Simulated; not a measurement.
# C₂H₉AlN₂: what the fields show

```xyz
14

C    -0.2089    1.0327   -1.0539
N    -0.3358   -0.1741   -0.2791
C    -1.3351   -1.0659   -0.8112
Al    0.6114   -0.5534    1.1734
N     1.8183    0.5895    1.7818
H     0.5557    1.6914   -0.6346
H    -1.1515    1.5995   -1.0850
H     0.0742    0.8207   -2.0958
H    -1.4071   -1.9731   -0.2054
H    -1.1017   -1.3717   -1.8421
H    -2.3311   -0.5986   -0.8306
H     0.3660   -1.9249    1.9187
H     2.0548    1.4867    1.3926
H     2.3778    0.4118    2.5999
```

Geometry: PBE0-D4/def2-TZVP.

Level of theory: RKS PBE0-D4/def2-TZVPP.

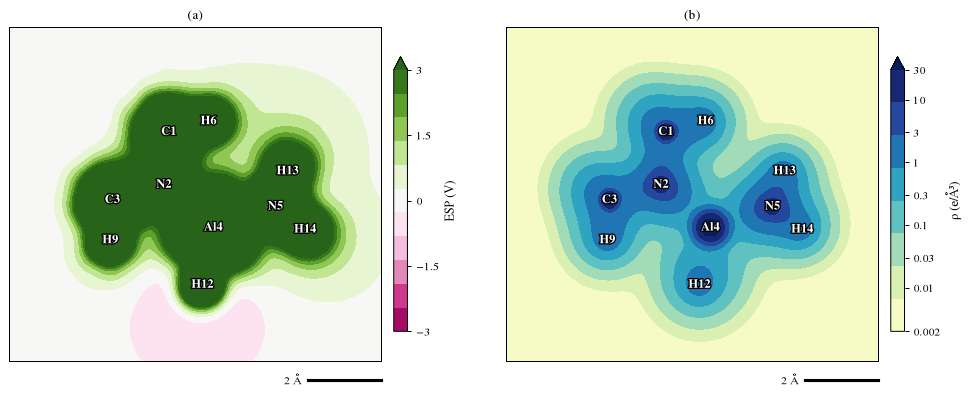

Figure 1. (a) molecular electrostatic potential; (b) electron density on the plane of atoms N2, C1 and H6.

Question: Interpret the plot.

Answer:
- The plane passes through C, N, Al and H nuclei.
- C–N (1.44 Å): the density is about 2 e/Å³ at the midpoint.
- Al–N (1.77 Å): ρ is about 0.86 e/Å³ halfway.
- N–H (1.01 Å): ρ is about 2.9 e/Å³ halfway.
- C–H (1.09 Å): ρ is about 2 e/Å³ halfway.
- Al–H (1.58 Å): the density is about 0.56 e/Å³ at the midpoint.
- In this plane, outside the dense part of the molecule, the potential is most negative (−0.6 V) near H12.

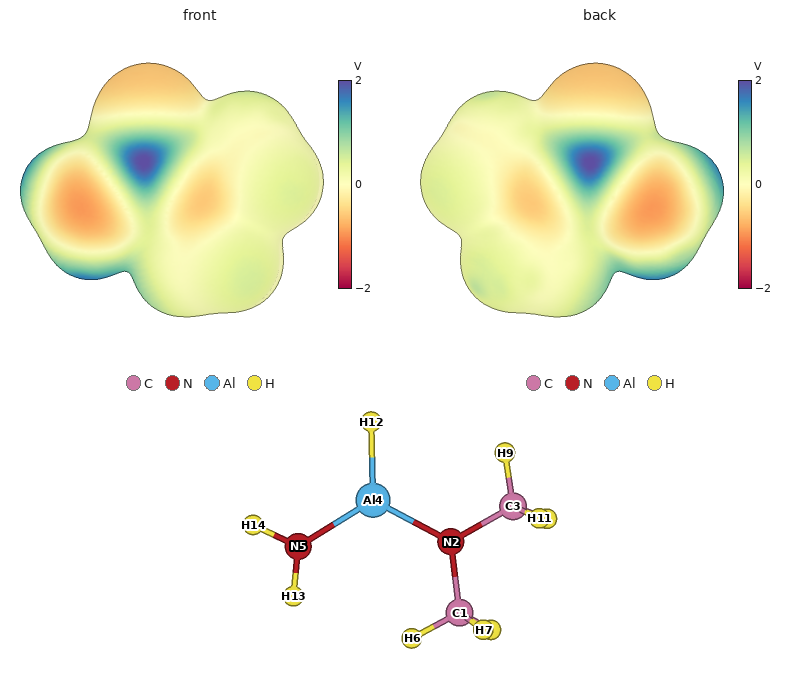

Figure 2. The electrostatic potential painted on the density surface at 0.002 e/bohr³, seen from the front and from behind; the colour scale runs from red (negative) to blue (positive). The bare structure is drawn below in the same view.

Question: Which sites attract a positive test charge, and which a negative one?

Answer: A positive charge is drawn to the negative regions and a negative charge to the positive ones. The most negative region (about −0.9 V) lies over N5, the most positive (about +1.9 V) over Al4.

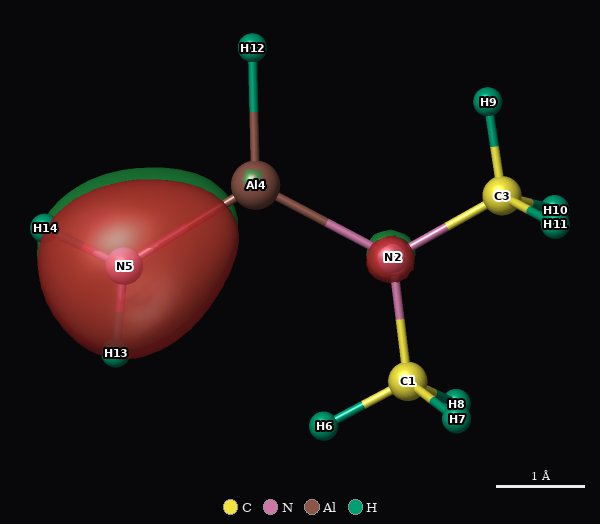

Figure 3. The HOMO−1 at ±0.15 Å⁻³ᐟ² (green and red are the two phases), seen across its widest extent.

Question: What is the character of this orbital?

Answer: It lies mainly on N5 (about 65 %) and Al4 (about 15 %); largely a lone pair of N5. Its energy is −7.41 eV.

Run time: a run of the PBE0-D4/def2-TZVPP single point behind this (14 atoms in its input) took 2.1 s on 4 threads of Intel Xeon Platinum 8581C. Launch command: `dft run in.yaml --threads 4 --pin off --events-out ev --progress --plain --max-ram 10444MiB`. The host was shared, so the time is rough. The program was a development build.
